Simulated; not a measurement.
# Layer-resolved density of states of Br/Ta(110)

The density of states of Br/Ta(110), projected onto the atoms of each layer (PBE, 6 × 6 k-points in the plane). Symbols along the top name the layers, the dashed line is the Fermi level. The brightest or darkest 1 % of values share one colour.

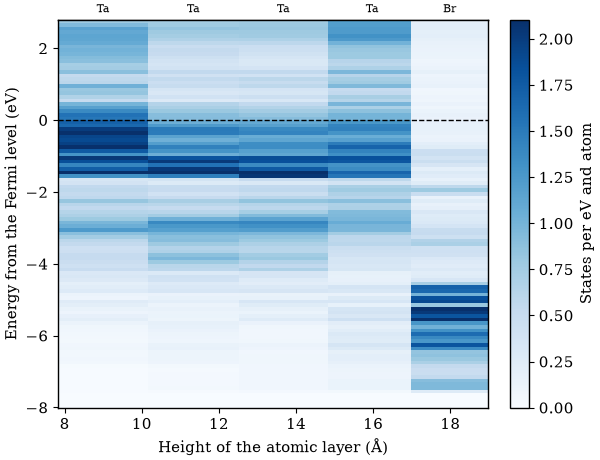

The filled Br states in this window gather around −5.3 eV: 44 % of them lie within 0.75 eV of it. Within 1 eV of the Fermi level the Ta layer at 9.0 Å has the most states, 1.45 per eV and atom, and the Br layer at 18.0 Å the fewest, 0.18. There is one Br atom to 15.5 Å² of surface. Br sits on the upper face alone, in hollows; whether it would rather sit elsewhere isn't told here. The lower face is bare. Only some of the empty bands were computed, so the map stops below the last of them and may lack states near its top. Spin–orbit coupling is left out.

Measured cost: 7.6 min on 4 threads of Arm Neoverse V1, shared host (relaxation of atoms and DOS, PBE, Ta8Br, 18 atoms, k-mesh 6×6×1, cutoff 420 eV).
